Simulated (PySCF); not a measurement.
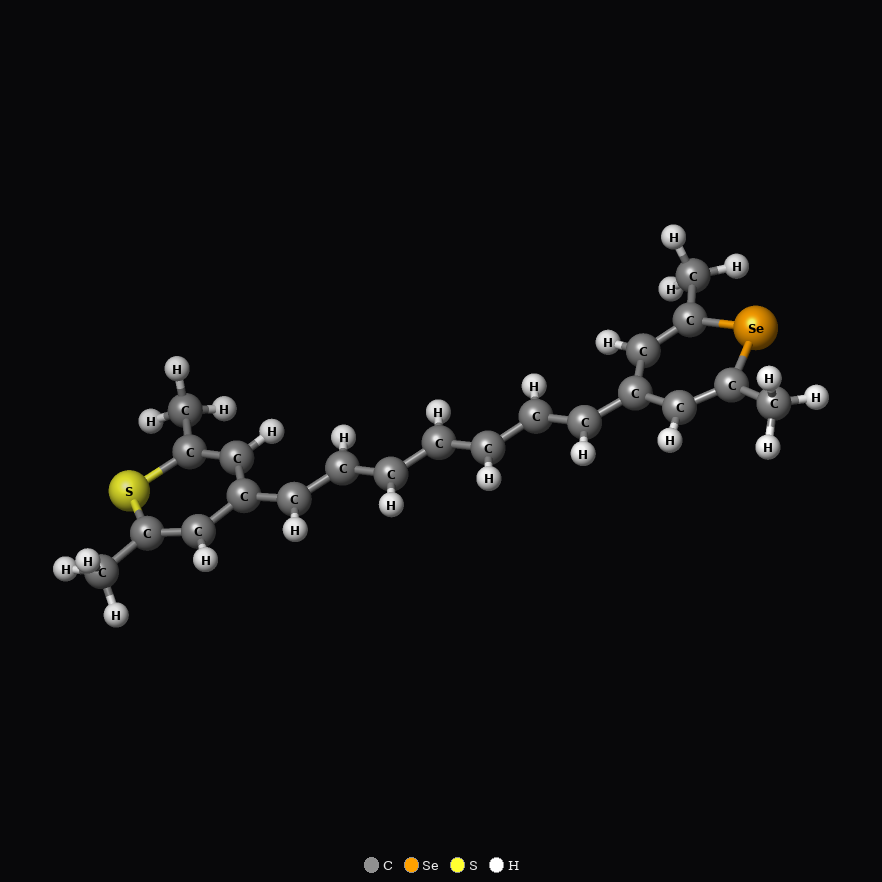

Charge +1, singlet. Computed geometry: GFN2-xTB optimisation. No frequency run is at hand to confirm it as a minimum. Level of theory: LC-wPBE/def2-SVP, gas phase (PySCF 2.14.0). Excitations: vertical, Tamm–Dancoff approximation.

Computed properties:

The species is C₂₁H₂₃SSe⁺ (`CC1=CC(=C/C=C/C=C/C=C/c2cc(C)[se+]c(C)c2)C=C(C)S1`).
- HOMO energy (Kohn–Sham orbital): −9.36 eV
- LUMO energy (Kohn–Sham orbital): −4.48 eV
- HOMO–LUMO gap: 4.87 eV
- mean static polarisability: 774.5 bohr³
- lowest vertical singlet excitation: 2.10 eV
- its oscillator strength: 3.350

The geometry is semi-empirical. Around Se such bond lengths and angles can be off by a tenth of an ångström or more and by several degrees, and values that hang on the shape move with them.

Timing: the PySCF run behind this (46 atoms in its input) needed 2.3 min of wall time on 2 threads of Arm Neoverse V2, with a peak memory of 1.5 GiB. The host was shared with other jobs, which can slow a run.
